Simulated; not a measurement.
# H5NSi2···H2O: what the fields show

Input file:

```
crystal:
  periodic: [false, false, false]
  atoms:
    - { symbol: Si, position_ang: [0.2931, 0.2972, -0.5589] }
    - { symbol: O, position_ang: [-0.42, 1.5963, 0.8825] }
    - { symbol: "N", position_ang: [1.6902, 0.8211, 0.1764] }
    - { symbol: H, position_ang: [0.8531, 1.5001, 0.977] }
    - { symbol: H, position_ang: [-0.1204, 1.0354, -1.7689] }
    - { symbol: Si, position_ang: [-0.8632, -1.6601, -0.181] }
    - { symbol: H, position_ang: [-0.6573, 2.4598, 0.55] }
    - { symbol: H, position_ang: [2.5992, 0.399, 0.2532] }
    - { symbol: H, position_ang: [-0.7891, -2.5259, -1.3711] }
    - { symbol: H, position_ang: [-2.2858, -1.4707, 0.1218] }
    - { symbol: H, position_ang: [-0.3, -2.4521, 0.9191] }
basis:
  gaussian: { orbitals: def2-mTZVP }
hamiltonian:
  xc: r2scan
  dispersion: d4
relax:
  f_tol: 0.15
  max_steps: 25
  restrain:
    - { distance: [3, 1], at: 0.97, k: 30.0 }
    - { distance: [0, 1], at: 3.07, k: 30.0 }
    - { distance: [3, 2], at: 2.32, k: 30.0 }
output:
  orbitals: {}
```

Run with:

```sh
dft run input.yaml --threads 4 --pin off --max-ram 5120MiB --backend cpu --events-out ev --progress --plain --runs-dir out
```

The fields are those of the run's last geometry, not of the input's.

The calculation used an electronic-structure code, RKS r2SCAN-D4/def2-mTZVP.

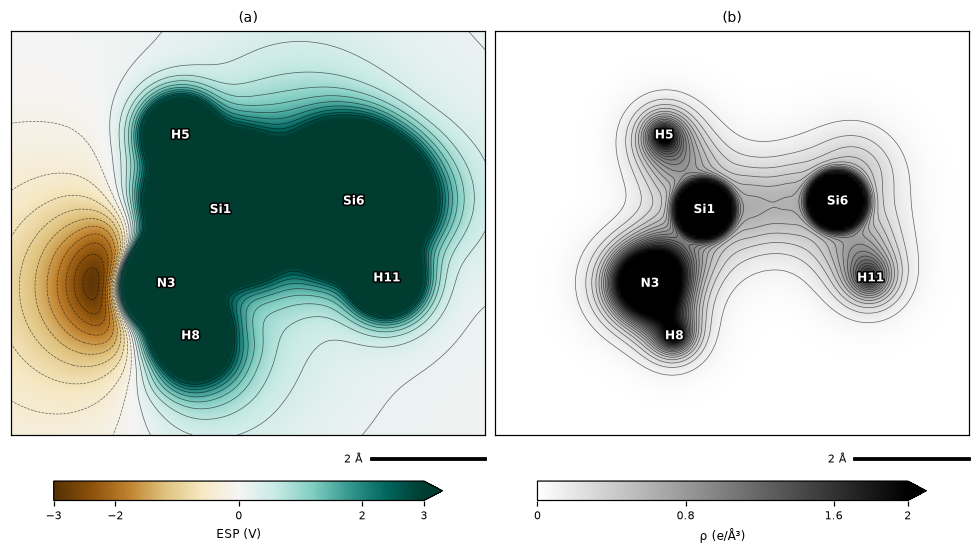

Figure 1. (a) molecular electrostatic potential; (b) total electron density on the plane of atoms N3, Si1 and Si6.

Q: What does the map show?

A: The section cuts through Si, N and H sites. Si–N (1.62 Å): ρ at the midpoint is about 1.3 e/Å³. Si–Si (2.35 Å): ρ at the midpoint is about 0.6 e/Å³. N–H (1.02 Å): ρ at the midpoint is about 2.7 e/Å³. Si–H (1.49 Å): ρ is about 0.79 e/Å³ halfway. Outside the dense part of the complex the potential is most negative (−2.9 V) near N3.

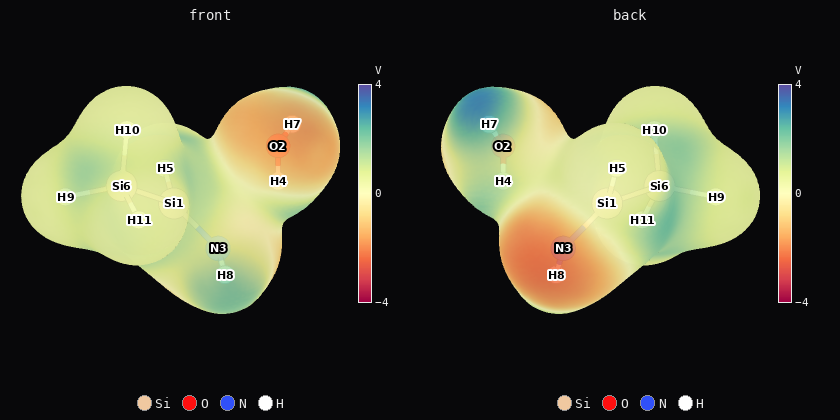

Figure 2. The electrostatic potential painted on the density surface at 0.004 e/bohr³, seen from the front and from behind; red is negative and blue positive.

Q: Which sites attract a positive test charge, and which a negative one?

A: A positive charge is drawn to the negative regions and a negative charge to the positive ones. The most negative region (about −2.4 V) lies over N3, the most positive (about +3.1 V) over H7. N3 is a likely acceptor of a hydrogen bond.

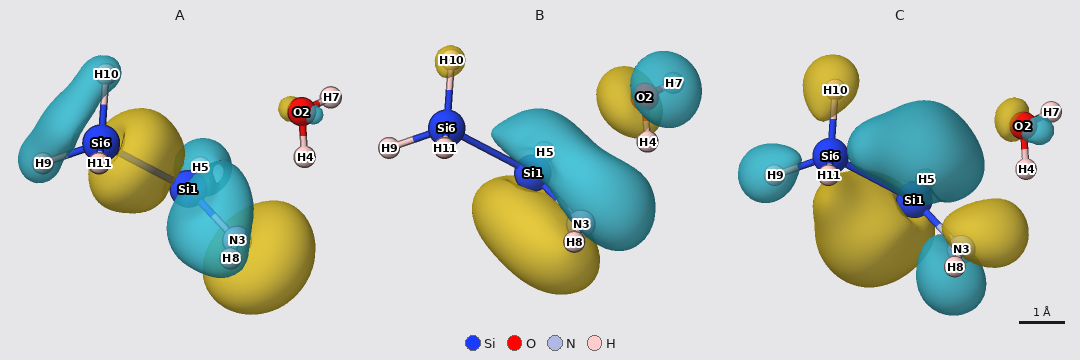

Figure 3. Three frontier orbitals at ±0.08 Å⁻³ᐟ² (yellow and cyan are the two phases), in no order.

Q: Order the three orbitals by energy and name them.

A: B is the HOMO−1 (−6.67 eV). By Hirshfeld shares it lies mainly on N3 (about 50 %), Si1 (about 25 %) and O2 (about 15 %). A is the HOMO (−6.29 eV). Its weight (Hirshfeld) is mainly on N3 (about 60 %), Si1 (about 15 %) and Si6 (about 10 %). C is the LUMO (−2.52 eV). Its weight (Hirshfeld) is mainly on Si1 (about 50 %), N3 (about 20 %) and Si6 (about 15 %).

Q: What is the HOMO–LUMO gap?

A: 3.77 eV between the orbital energies.

Timing: the r2SCAN-D4/def2-mTZVP relaxation behind this (11 atoms in its input) took 41 s on 4 threads of Arm Neoverse N1, with a peak memory of 0.17 GiB. The host was shared, so the time is rough. The program was a development build.
